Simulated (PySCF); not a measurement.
C$_{4}$H$_{8}$OSi$_{2}$ (SMILES [SiH3]OC1=CC=C[SiH2]1)

Input

```
{"job": {"kind": "nmr", "xc": "PBE0", "basis": "pcSseg-1", "pop": false}, "charge": 0, "multiplicity": 1}
Si     2.304300     0.957400    -0.309500
O      1.316400    -0.143800     0.314500
C      0.014200    -0.222200     0.365200
C     -0.646600    -1.115600     1.138300
C     -2.072500    -1.087800     1.003400
C     -2.592600    -0.259100     0.079500
Si    -1.171800     0.677100    -0.822900
H      2.048700     2.229100     0.353300
H      3.560700     0.319200    -0.049000
H      2.083600     1.119300    -1.806700
H     -0.154300    -1.786900     1.854100
H     -2.714200    -1.724500     1.630400
H     -3.619400    -0.294900    -0.234500
H     -1.263400     2.165500    -0.773500
H     -1.011300     0.277400    -2.232400
```

Run with:

```sh
OMP_NUM_THREADS=1 python probes_run.py task.json out
```

Geometry: GFN2-xTB, MD frame at 250 fs, 200 K.

These are results of PBE0/pcSseg-1, SCF density, gas phase, non-relativistic (PySCF 2.14.0), not measurements.

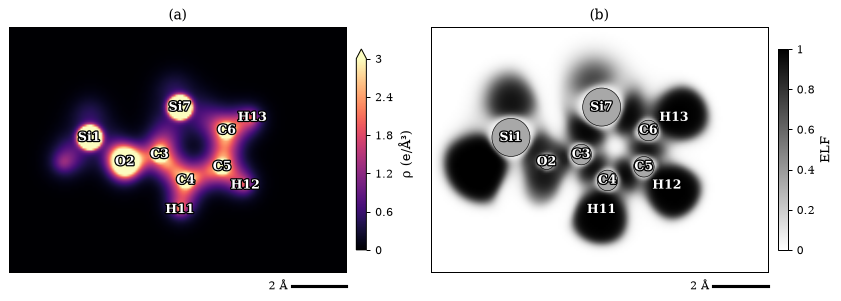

Figure 1. (a) total electron density; (b) ELF on the plane of atoms C3, C4 and H11. Grey discs cover the atomic cores in the ELF map.

> What does the map show?

- The section cuts through Si, O, C and H sites.
- C–O (1.31 Å): the density is about 2.5 e/Å³ at the midpoint; the ELF peaks at about 0.85 between the atoms, as expected for a short, strongly polar bond.
- C–C (1.35 Å): ρ is about 2.2 e/Å³ halfway; the ELF peaks at about 0.90 between the atoms; localised, covalent bonding.
- Si–O (1.61 Å): ρ at the midpoint is about 1.2 e/Å³; the ELF peaks at about 0.85 between the atoms: a short, strongly polar bond.
- C–Si (1.90 Å): ρ is about 0.91 e/Å³ halfway; the ELF peaks at about 0.95 between the atoms (localised, covalent bonding).
- C–H (1.07 Å): ρ is about 2 e/Å³ halfway; the ELF climbs to about 1 towards the hydrogen, as it does in any bond to H; a covalent bond by its length.
- The ELF also peaks beside O2, away from the bonds: lone-pair regions.

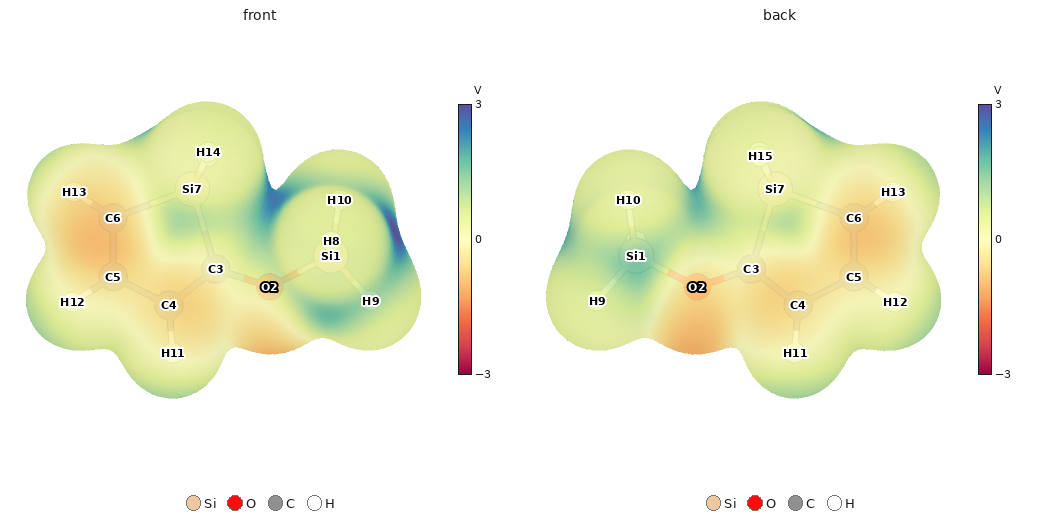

Figure 2. The electrostatic potential painted on the density surface at 0.004 e/bohr³, seen from the front and from behind; the colour scale runs from red (negative) to blue (positive).

> Which sites attract a positive test charge, and which a negative one?

A positive charge is drawn to the negative regions and a negative charge to the positive ones. The most negative region (about −1.0 V, or −23 kcal/mol for a unit charge) lies over O2, the most positive (about +2.8 V, or +65 kcal/mol for a unit charge) over Si1. O2 is a likely acceptor of a hydrogen bond.

Cost: the PBE0/pcSseg-1 NMR shielding run behind this (15 atoms in its input) took 40 s of wall time on one thread of Intel Xeon Platinum 8259CL, with a peak memory of 0.78 GiB. The host was shared with other jobs, which can slow a run.
